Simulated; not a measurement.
# Changed inputs in constrained RPA: MnO2 (1T sheet)

Aim: hold the target of a cRPA run on MnO2 (1T sheet) and move one thing at a time.

Program: an electronic-structure code. Level of theory: constrained RPA on PBEsol, plane waves, PAW. Results are calculated unless marked as measured.

## 1. Starting point

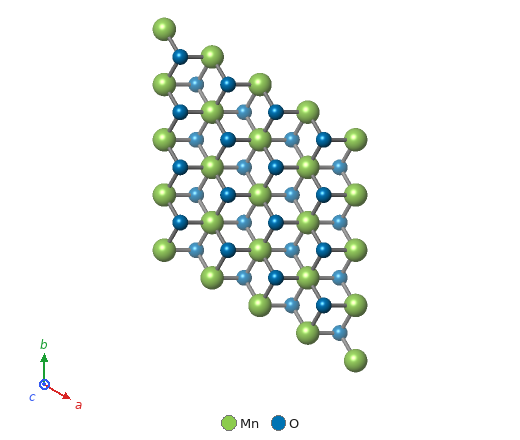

The cell as given, from above (manganese green, oxygen blue). 4×4×1 cells are drawn. Some periodic images of atoms are drawn too.

The cell holds 3 atoms: 1 Mn and 2 O. Cell: a = 2.735 Å, b = 2.735 Å, c = 28.557 Å, α = 90.0°, β = 90.0°, γ = 120.0°. Vacuum lies along c.

The structure was relaxed with PBEsol. The structure was generated from a model, not taken from a measurement. The runs that relaxed it are not among those shown. The program's search for lower electronic states was switched off, so nothing shows that the state found is the lowest. The default PAW set here is soft_2. Its files were made with PBE. The Coulomb interaction is cut off across the vacuum.

## 2. Base: Mn t2g, bands v2 to c1, 6×6×1 mesh, medium accuracy

Constrained RPA screens the interaction with every transition except those inside the target bands, which a later many-body model would treat itself.

Contents of input.yaml:

```yaml
crystal:
  lattice:
    - [0.0, 1.93377724, 1.93377724]
    - [1.93377724, -1.93377724, 0.0]
    - [16.48760825, 16.48760825, -16.48760825]
  atoms:
    - { symbol: Mn, position: [0.0, 0.0, 0.3217853089] }
    - { symbol: O, position: [0.3333333333, 0.6666666667, 0.3567021927] }
    - { symbol: O, position: [0.6666666667, 0.3333333333, 0.2868684252] }
  periodic: [true, true, false]
kpoints:
  mp_grid: { grid: [9, 9, 1] }
hamiltonian:
  xc: pbesol
scf:
  occupations: { method: gaussian, width: 0.08 }
  n_extra_bands: 19
  max_iter: 150
  lower_state_search: "off"
output:
  crpa:
    kmesh: [6, 6, 1]
    target_bands: [v2, c1]
    projections: [{ species: Mn, l: d, shell: 3, orbitals: [dxz, dyz, dxy] }]
  local_orbitals:
    kmesh: [12, 12, 1]
    orbitals: [{ species: Mn, l: d, shell: 3, orbitals: [dxz, dyz, dxy] }]
    window: { bands: [v2, c1] }
    seedname: lo
```

Command:

```console
$ dft run input.yaml --threads 8 --pin off --max-ram 14745MiB --backend cpu --events-out ev --progress --plain --runs-dir out
```

Numbers of over 12 decimals in the logs are rounded to 6 here.

Log:

```text
scf.n_extra_bands = 19 over 14 filled bands (N_el = 27.0): the run solves 33 bands
Engine: dft, aarch64-unknown-linux-gnu
Pseudopotentials: kind: paw
Pseudopotential: Mn, paw, valence charge 15, recommended cutoff 420 eV (normal), Mn.paw
Pseudopotential: O, paw, valence charge 6, recommended cutoff 420 eV (normal), O.paw
Functional definition: PBEsol
  exchange = pbesol_x
  correlation = pbesol_c
Crystal: 3 atoms, lattice volume = 184.966 Å³
Basis set: ecut = 420 eV, 3641 PW (Γ)
Bands: 33, of which v1, the nominal top of the filled ones, is band 14 counted from 1 (13 counted from 0)
Symmetry: 12 space group operations
Space group: P-3m1 (ITA 164), of the structure as read, at distance tolerance 5.7e-5 Å
k-points: 12 of 81
Non-local potential: Mn, projectors of the file, l = 0: 3, l = 1: 2, l = 2: 3, l = 3: 1
Non-local potential: O, projectors of the file, l = 0: 2, l = 1: 2, l = 2: 1
PAW form: soft (Blöchl's): semilocal exchange-correlation on the pseudo side does not see the compensation charge
PAW frozen core: Mn, regenerated for the run's functional, and the local potential with it (the file was generated under x = pbe(κ = 0.804, μ = 0.219515), c = pbe(β = 0.066725))
PAW frozen core: O, regenerated for the run's functional, and the local potential with it (the file was generated under x = pbe(κ = 0.804, μ = 0.219515), c = pbe(β = 0.066725))
PAW one-centre angular grid: Mn, 590 points (default); XC on 64 Gauss nodes
PAW one-centre angular grid: O, 110 points (default); XC on 64 Gauss nodes
Initial density: superposition of atomic densities (neutral atoms: chi_scale 0, normalization atom), corrected by the library's trained network
Initial wavefunctions: pseudopotential atomic-orbital guess
Functional: x = pbesol(κ = 0.804, μ = 0.123457), c = pbesol(β = 0.046)
SCF iter   1: F=—  HF=-4989.389729 eV  |F-HF|=—  |Δ(HF+E_count)|=         —  Δρ=7.93e-3  dr2=8.89e-2  ethr=1.77e-3  ⟨swp⟩=10.2  Hψ=2831  notcnv=0  defer=99
preconditioner: auto → LDOS  [metal: Δε(μ)=0.037 eV  Ē_g=18.405 eV  σ=0.080 eV  W_gap=0.25  n_scr=16 (ndim 8)  ℏωp=11.9 eV  f_vac=0.825  D(μ)=4.70/eV (n_scr^D=18)  β→1.0]
SCF iter   2: F=—  HF=-4989.378998 eV  |F-HF|=—  |Δ(HF+E_count)|=   1.07e-2  Δρ=5.63e-3  dr2=2.82e-2  ethr=3.29e-4  ⟨swp⟩=4.6  Hψ=970  notcnv=0  defer=131
SCF iter   3: F=—  HF=-4989.371742 eV  |F-HF|=—  |Δ(HF+E_count)|=   7.26e-3  Δρ=1.54e-3  dr2=3.62e-3  ethr=1.05e-4  ⟨swp⟩=3.2  Hψ=626  notcnv=0  defer=131
SCF iter   4: F=—  HF=-4989.372339 eV  |F-HF|=—  |Δ(HF+E_count)|=   5.96e-4  Δρ=8.36e-4  dr2=5.42e-4  ethr=1.34e-5  ⟨swp⟩=2.3  Hψ=377  notcnv=0  defer=131
SCF iter   5: F=—  HF=-4989.372460 eV  |F-HF|=—  |Δ(HF+E_count)|=   1.22e-4  Δρ=2.09e-4  dr2=6.80e-5  ethr=2.01e-6  ⟨swp⟩=2.9  Hψ=512  notcnv=0  defer=131
SCF iter   6: F=—  HF=-4989.372546 eV  |F-HF|=—  |Δ(HF+E_count)|=   8.56e-5  Δρ=3.99e-5  dr2=2.24e-6  ethr=2.52e-7  ⟨swp⟩=2.7  Hψ=614  notcnv=0  defer=131
SCF iter   7: F=-4989.372558 eV  HF=-4989.372558 eV  |F-HF|=1.51e-7  |Δ(HF+E_count)|=   1.21e-5  Δρ=8.87e-6  dr2=9.12e-8  ethr=3.70e-10  ⟨swp⟩=20.3  Hψ=4088  notcnv=0
SCF 1 converged in 7 iterations: F = -4989.372558 eV  dr2 = 9.12e-8
[...]
NSCF: frozen V_eff on 22 k-points
NSCF: frozen V_eff on 7 k-points
[...]
cRPA screening: q 1/36
cRPA screening: q 2/36
cRPA screening: q 8/36 (q-point 3)
cRPA screening: q 14/36 (q-point 4)
cRPA screening: q 17/36 (q-point 8)
cRPA screening: q 23/36 (q-point 9)
cRPA screening: q 35/36 (q-point 15)
SCF converged after 7 iterations
Free energy (F): -4989.372558 eV
Harris-Foulkes:  -4989.372558 eV  (|F-HF|=1.51e-7)
Internal energy: -4989.357251 eV  (E = F + TS)
E sigma→0 (E₀):  -4989.364905 eV
Entropy (-TS):   -0.015307 eV (-5.102 meV/atom)
Fermi energy:    -7.003579 eV
--- Per-component energies (eV) ---
  E_band       = -775.099000
  E_kinetic    = 653.130153
  E_local      = -65959.982819  (includes V_loc(G=0)·N_el)
  E_nonlocal   = 332.905751
  E_hartree    = 32444.075113
  E_xc         = -259.024254
  E_vxc        = -332.675537  (∫ρ·V_xc dr)
  E_paw        = -1567.519523  (= ΣΔE_a)
  E_vpaw       = -356.615361  (= ΣTr[D̂ρ^β])
  E_aug_tail   = 0.004726  (compensation charges beyond the density's cutoff)
  E_ewald      = 29366.813375
  E_core_change = 0.240226  (= ΣΔE_core)
  E_smearing   = -0.015307  (= −TS)
  E_closure    = -0.000000  (closes the sum)
  Σ components = -4989.372558   (vs F -4989.372558, Δ=0.00e0)
--- Band table (eV; the first three rows and the last of 12) ---
  k-point 0: bands = [... 10 lower, -8.8868, -8.8868, -8.0733, -8.0733, -6.3047, -3.6693, -3.6693, -0.5306, ... 15 higher]
  k-point 1: bands = [... 10 lower, -9.4585, -9.3341, -7.7259, -7.5434, -6.2845, -4.0341, -3.7469, -0.1530, ... 15 higher]
  k-point 2: bands = [... 10 lower, -10.1053, -9.0262, -7.5603, -7.0478, -6.3136, -4.5227, -3.8529, 0.8722, ... 15 higher]
  k-point 11: bands = [... 10 lower, -11.0113, -10.6854, -7.5602, -6.6452, -6.6452, -4.1428, -4.1428, 6.9968, ... 15 higher]
  the weakly bound empty levels are not read free of the cell's end (no_gap_told)
--- cRPA (band scheme, projected local orbitals): target bands 13..15 (1-based), 3 Wannier function(s), 6×6×1 mesh, 30 bands' worth read of 35 solved, ecut_chi 136.0 eV, v(q+G=0) probe_charge, pair densities all_electron ---
  bands read: the sum over 30 bands ends inside a degenerate multiplet in 2 slots, whose members it reads at an even weight; the widest, k=14: bands 30 to 31 (counted from 1) at 1/2 each
  χ-basis size per q: N_G = 646..709
  window electrons = 3.0000, filled by tetrahedron_uncorrected; constrained ε̄⁻¹(q = 0, 0) head = 0.668369; min gauge Gram eig = 0.5981
  Kanamori averages over each shell's own Wannier functions (sites counted from 0, functions from 1):
    Site 0, 3D, 3 of 5 d orbitals (Wannier functions 1, 2, 3; wannier90's mr 2, 3, 5):
      screened: U = 4.0446 eV, U' = 3.1462 eV, J = 0.4265 eV
      screened, to within: U = 1.0e-2 eV, U' = 1.0e-2 eV, J = 9.4e-4 eV
      bare: V = 17.3394 eV, V' = 16.0677 eV, J = 0.5893 eV
  Hermiticity witness max|P − P†| over intra, direct and exchange elements: 8.88e-15 eV (screened), 6.25e-17 eV (bare)
  Reality witness max|Im| over intra, direct and exchange elements: 8.04e-17 eV (screened), 8.22e-17 eV (bare)
```

Run time: 26 s. Hardware: 8 threads of Arm Neoverse V2, shared host; peak memory 1.9 GiB; 3 min of CPU time.

The column dr2 measures how far the density is from self-consistency, as an energy; F and HF (Harris–Foulkes) agree once it is small.

This step gave:

- U: 4.045 eV
- U prime (inter-orbital): 3.146 eV
- J: 0.4265 eV
- bare V: 17.34 eV
- bare J: 0.5893 eV
- stated bound on U: 0.009902 eV
- U over bare V: 0.2333
- electrons in the window: 3.000
- head of the constrained inverse dielectric matrix: 0.6684
- least eigenvalue of the projection's overlap: 0.5981
- target functions: 3
- bands in the sums: 30
- r.m.s. miss of the model bands: 0.003680 eV
- width of the target bands: 1.792 eV
- weight of the projected orbitals in the window: 0.7869

On the Mn t2g shell, screening brings the on-site interaction from 17.3 eV down to U = 4.04 eV.

## 3. Changed: 9×9×1 mesh

input.yaml: that of step 2 with these lines changed.

```diff
@@ -21,9 +21,4 @@
   crpa:
-    kmesh: [6, 6, 1]
+    kmesh: [9, 9, 1]
     target_bands: [v2, c1]
     projections: [{ species: Mn, l: d, shell: 3, orbitals: [dxz, dyz, dxy] }]
-  local_orbitals:
-    kmesh: [12, 12, 1]
-    orbitals: [{ species: Mn, l: d, shell: 3, orbitals: [dxz, dyz, dxy] }]
-    window: { bands: [v2, c1] }
-    seedname: lo
```

Log:

```text
[...]
Crystal: 3 atoms, lattice volume = 184.966 Å³
Basis set: ecut = 420 eV, 3641 PW (Γ)
Bands: 33, of which v1, the nominal top of the filled ones, is band 14 counted from 1 (13 counted from 0)
Symmetry: 12 space group operations
[...]
k-points: 12 of 81
[...]
SCF iter   1: F=—  HF=-4989.389729 eV  |F-HF|=—  |Δ(HF+E_count)|=         —  Δρ=7.93e-3  dr2=8.89e-2  ethr=1.77e-3  ⟨swp⟩=10.2  Hψ=2831  notcnv=0  defer=99
[...]
SCF iter   7: F=-4989.372558 eV  HF=-4989.372558 eV  |F-HF|=1.51e-7  |Δ(HF+E_count)|=   1.21e-5  Δρ=8.87e-6  dr2=9.12e-8  ethr=3.70e-10  ⟨swp⟩=20.3  Hψ=4088  notcnv=0
SCF 1 converged in 7 iterations: F = -4989.372558 eV  dr2 = 9.12e-8
[...]
NSCF: frozen V_eff on 12 k-points
[...]
cRPA screening: q 1/81
cRPA screening: q 2/81
cRPA screening: q 8/81 (q-point 3)
cRPA screening: q 14/81 (q-point 4)
cRPA screening: q 20/81 (q-point 5)
[...]
Internal energy: -4989.357251 eV  (E = F + TS)
E sigma→0 (E₀):  -4989.364905 eV
Entropy (-TS):   -0.015307 eV (-5.102 meV/atom)
Fermi energy:    -7.003579 eV
[...]
--- Band table (eV; the first three rows and the last of 12) ---
  k-point 0: bands = [... 10 lower, -8.8868, -8.8868, -8.0733, -8.0733, -6.3047, -3.6693, -3.6693, -0.5306, ... 15 higher]
  k-point 1: bands = [... 10 lower, -9.4585, -9.3341, -7.7259, -7.5434, -6.2845, -4.0341, -3.7469, -0.1530, ... 15 higher]
  k-point 2: bands = [... 10 lower, -10.1053, -9.0262, -7.5603, -7.0478, -6.3136, -4.5227, -3.8529, 0.8722, ... 15 higher]
  k-point 11: bands = [... 10 lower, -11.0113, -10.6854, -7.5602, -6.6452, -6.6452, -4.1428, -4.1428, 6.9968, ... 15 higher]
  the weakly bound empty levels are not read free of the cell's end (no_gap_told)
[...]
χ-basis size per q: N_G = 644..709
[...]
Site 0, 3D, 3 of 5 d orbitals (Wannier functions 1, 2, 3; wannier90's mr 2, 3, 5):
      screened: U = 4.0433 eV, U' = 3.1487 eV, J = 0.4247 eV
      screened, to within: U = 7.2e-3 eV, U' = 7.2e-3 eV, J = 7.3e-4 eV
      bare: V = 17.2692 eV, V' = 16.0017 eV, J = 0.5873 eV
[...]
[key lines of the parts left out:]
SCF converged after 7 iterations
Free energy (F): -4989.372558 eV
```

Run time: 77 s. Hardware: 8 threads; peak memory 2 GiB; 9.6 min of CPU time.

Numbers from this step:

```yaml
u: 4.043 eV
u_prime_inter_orbital: 3.149 eV
j: 0.4247 eV
bare_v: 17.27 eV
bare_j: 0.5873 eV
stated_bound_on_u: 0.007134 eV
u_over_bare_v: 0.2341
electrons_in_the_window: 3.000
head_of_the_constrained_inverse_dielectric_matrix: 0.6842
least_eigenvalue_of_the_projection_s_overlap: 0.5910
target_functions: 3
bands_in_the_sums: 30
width_of_the_target_bands: 1.792 eV
weight_of_the_projected_orbitals_in_the_window: 0.7869
```

On the Mn t2g shell, screening brings the on-site interaction from 17.3 eV down to U = 4.04 eV.

## 4. Changed: accuracy high

input.yaml: that of step 3 with these lines changed.

```diff
@@ -21,4 +21,5 @@
   crpa:
-    kmesh: [9, 9, 1]
+    kmesh: [6, 6, 1]
     target_bands: [v2, c1]
     projections: [{ species: Mn, l: d, shell: 3, orbitals: [dxz, dyz, dxy] }]
+    accuracy: high
```

Log:

```text
[...]
Crystal: 3 atoms, lattice volume = 184.966 Å³
Basis set: ecut = 420 eV, 3641 PW (Γ)
Bands: 33, of which v1, the nominal top of the filled ones, is band 14 counted from 1 (13 counted from 0)
Symmetry: 12 space group operations
[...]
k-points: 12 of 81
[...]
the weakly bound empty levels are not read free of the cell's end (no_gap_told)
[...]
χ-basis size per q: N_G = 646..709
[...]
Site 0, 3D, 3 of 5 d orbitals (Wannier functions 1, 2, 3; wannier90's mr 2, 3, 5):
      screened: U = 4.0460 eV, U' = 3.1473 eV, J = 0.4267 eV
      screened, to within: U = 9.1e-4 eV, U' = 9.1e-4 eV, J = 7.4e-5 eV
      bare: V = 17.3394 eV, V' = 16.0677 eV, J = 0.5893 eV
[...]
[key lines of the parts left out:]
SCF converged after 7 iterations
Free energy (F): -4989.372558 eV
Fermi energy:    -7.003579 eV
```

Elapsed: 32 s, on 8 threads; peak memory 1.9 GiB; 3.8 min of CPU time.

Numbers from this step:

```
U                                                 : 4.046 eV
U prime (inter-orbital)                           : 3.147 eV
J                                                 : 0.4267 eV
bare V                                            : 17.34 eV
bare J                                            : 0.5893 eV
stated bound on U                                 : 9.02e-4 eV
U over bare V                                     : 0.2333
electrons in the window                           : 3.000
head of the constrained inverse dielectric matrix : 0.6684
least eigenvalue of the projection's overlap      : 0.5981
target functions                                  : 3
bands in the sums                                 : 30
width of the target bands                         : 1.792 eV
weight of the projected orbitals in the window    : 0.7869
```

On the Mn t2g shell, screening brings the on-site interaction from 17.3 eV down to U = 4.05 eV.

## 5. Changed: accuracy low

input.yaml: that of step 4 with these lines changed.

```diff
@@ -24,2 +24,2 @@
     projections: [{ species: Mn, l: d, shell: 3, orbitals: [dxz, dyz, dxy] }]
-    accuracy: high
+    accuracy: low
```

Log:

```text
[...]
Crystal: 3 atoms, lattice volume = 184.966 Å³
Basis set: ecut = 420 eV, 3641 PW (Γ)
Bands: 33, of which v1, the nominal top of the filled ones, is band 14 counted from 1 (13 counted from 0)
Symmetry: 12 space group operations
[...]
k-points: 12 of 81
[...]
the weakly bound empty levels are not read free of the cell's end (no_gap_told)
[...]
χ-basis size per q: N_G = 646..709
[...]
Site 0, 3D, 3 of 5 d orbitals (Wannier functions 1, 2, 3; wannier90's mr 2, 3, 5):
      screened: U = 4.0316 eV, U' = 3.1352 eV, J = 0.4255 eV
      screened, to within: U = 7.0e-2 eV, U' = 7.0e-2 eV, J = 6.6e-3 eV
      bare: V = 17.3394 eV, V' = 16.0677 eV, J = 0.5893 eV
[...]
[key lines of the parts left out:]
SCF converged after 7 iterations
Free energy (F): -4989.372558 eV
Fermi energy:    -7.003579 eV
```

Run time: 18 s. Hardware: 8 threads; peak memory 1.8 GiB; 2.1 min of CPU time.

Numbers from this step:

```yaml
u: 4.032 eV
u_prime_inter_orbital: 3.135 eV
j: 0.4255 eV
bare_v: 17.34 eV
bare_j: 0.5893 eV
stated_bound_on_u: 0.06944 eV
u_over_bare_v: 0.2325
electrons_in_the_window: 3.000
head_of_the_constrained_inverse_dielectric_matrix: 0.6684
least_eigenvalue_of_the_projection_s_overlap: 0.5981
target_functions: 3
bands_in_the_sums: 30
width_of_the_target_bands: 1.792 eV
weight_of_the_projected_orbitals_in_the_window: 0.7869
```

On the Mn t2g shell, screening brings the on-site interaction from 17.3 eV down to U = 4.03 eV.

## 6. Changed: spin-orbit coupling, which the program doesn't serve

This step: constrained RPA on PBEsol with spin-orbit coupling, plane waves, PAW.

input.yaml: that of step 5 with these lines changed.

```diff
@@ -19,2 +19,5 @@
   lower_state_search: "off"
+magnetization:
+  noncollinear: true
+  spin_orbit: true
 output:
@@ -24,2 +27 @@
     projections: [{ species: Mn, l: d, shell: 3, orbitals: [dxz, dyz, dxy] }]
-    accuracy: low
```

Log:

```text
Error: output.crpa with magnetization.noncollinear: true — the cRPA pipeline runs scalar-band solve channels only (unpolarised or collinear) — spinor oscillator elements are not implemented; use a collinear or unpolarised deck, or drop the output.crpa: request
```

Elapsed: 0.02 s, on 8 threads; peak memory 0.033 GiB.

The program refused the input before any cycle.

The program's message: “Error: output.crpa with magnetization.noncollinear: true — the cRPA pipeline runs scalar-band solve channels only (unpolarised or collinear) — spinor oscillator elements are not implemented; use a col …”

The fault put into this input: spin-orbit coupling, which the program doesn't serve.

[end of part 1 of 2]

[Paths, hosts, dates, memory and timing lines, banners, echoed tables and standing remarks are left out of the program output.]

[Logs are printed without paths, hosts, clocks, repeated set-up lines and the standing remarks that a program may print on its own settings, such as how far it seeks lower states.]

[Runs of the session that timed out or met a known fault of the program may be left out.]

[Hosts, paths, dates, database ids (printed as entryN), source tags and the programs' standing remarks are cut or masked in the printed files.]
